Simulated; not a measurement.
# CH₅ClGaN (SMILES [CH3][Ga]([NH2])[Cl]): what the fields show

```xyz
9

C     0.1186    1.3417   -0.7889
Ga    0.1105   -0.5129   -0.1998
N    -0.3034   -1.1585    1.4336
Cl    0.6476   -2.0794   -1.5853
H    -0.5454    1.4581   -1.6469
H     1.1249    1.6224   -1.1045
H    -0.2048    2.0147    0.0058
H    -0.5799   -0.5927    2.2167
H    -0.2797   -2.1396    1.6521
```

Geometry: PBE0-D4/def2-TZVP.

These are results of an electronic-structure code, RKS PBE0-D4/def2-TZVPP, not measurements.

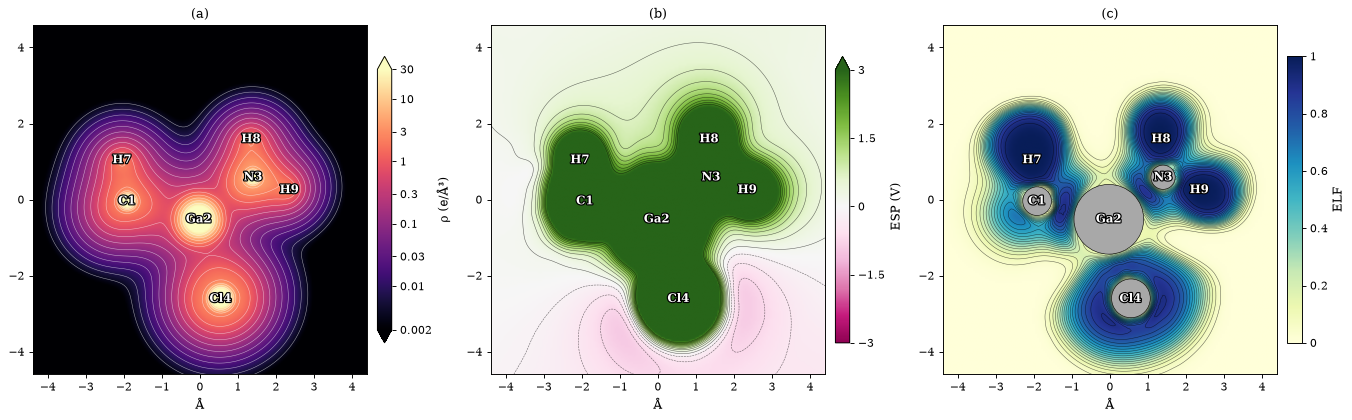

Figure 1. (a) total electron density; (b) electrostatic potential; (c) ELF on the plane of atoms Ga2, C1 and H7. Grey discs cover the atomic cores in the ELF map.

Q: Describe what can be read from this map.

A: The plane passes through C, Ga, N, Cl and H nuclei. Ga–N (1.80 Å): ρ at the midpoint is about 0.94 e/Å³; the ELF peaks at about 0.90 in the valence shell of N, 0.6 Å from its nucleus, and is about 0.30 at the midpoint. C–Ga (1.95 Å): ρ at the midpoint is about 0.81 e/Å³; the ELF peaks at about 0.90 in the valence shell of C, 0.7 Å from its nucleus, and is about 0.55 at the midpoint. Ga–Cl (2.16 Å): ρ is about 0.71 e/Å³ halfway; the ELF peaks at about 0.85 in the valence shell of Cl, 0.8 Å from its nucleus, and is about 0.60 at the midpoint. N–H (1.00 Å): ρ at the midpoint is about 2.9 e/Å³; the ELF climbs to about 1 towards the hydrogen, as it does in any bond to H: an ordinary covalent bond to hydrogen. C–H (1.09 Å): ρ at the midpoint is about 2 e/Å³; the ELF climbs to about 1 towards the hydrogen; an ordinary covalent bond to hydrogen. The ELF also peaks beside Cl4, away from the bonds: lone-pair regions. In this plane, outside the dense part of the molecule, the potential is most negative (−0.9 V) near Cl4.

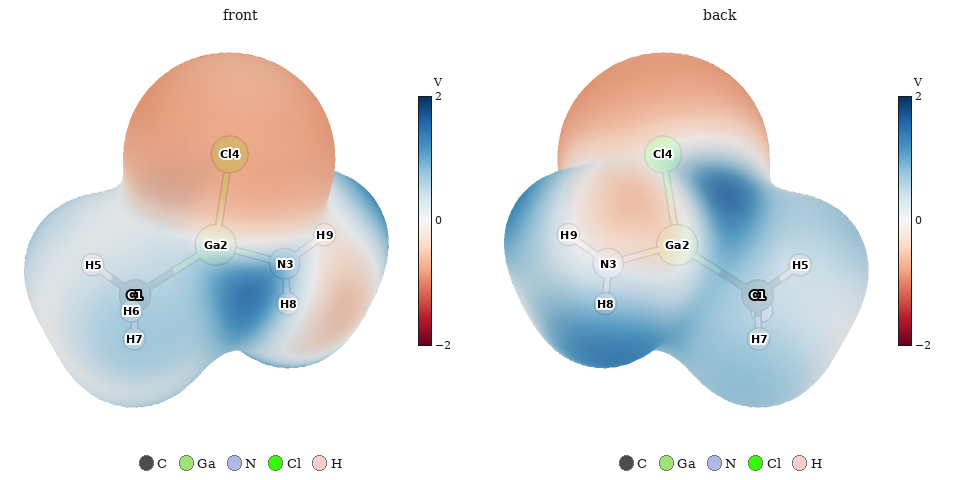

Figure 2. The electrostatic potential painted on the density surface at 0.001 e/bohr³, seen from the front and from behind; red is negative and blue positive.

Q: Where is the surface potential most negative and most positive?

A: The most negative region (about −0.8 V, or −18 kcal/mol for a unit charge) lies over Cl4, the most positive (about +1.5 V, or +35 kcal/mol for a unit charge) over Ga2.

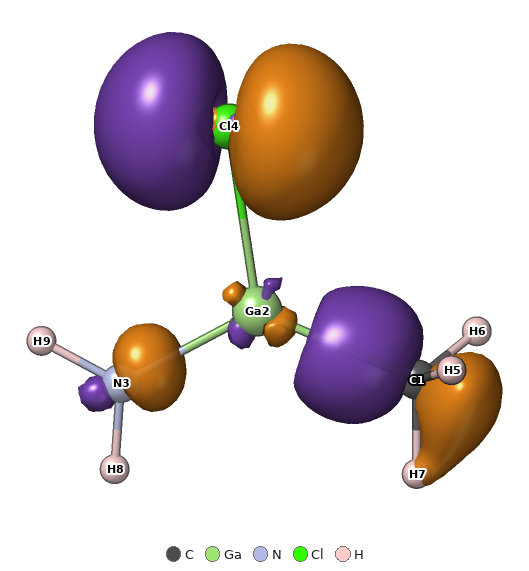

Figure 3. The HOMO−1 at ±0.15 Å⁻³ᐟ² (orange and purple are the two phases), seen at an oblique angle.

Q: Where does this orbital lie, and at what energy?

A: Its weight (Hirshfeld) is mainly on Cl4 (about 65 %), C1 (about 15 %) and Ga2 (about 10 %). Its energy is −8.32 eV.

Run time: the PBE0-D4/def2-TZVPP single point behind this (9 atoms in its input) needed 1.9 s of wall time on 4 threads of Arm Neoverse V2. Command: `dft run in.yaml --threads 4 --pin off --events-out ev --progress --plain --max-ram 10444MiB`. The host was shared, so the time is rough. The program was a development build.
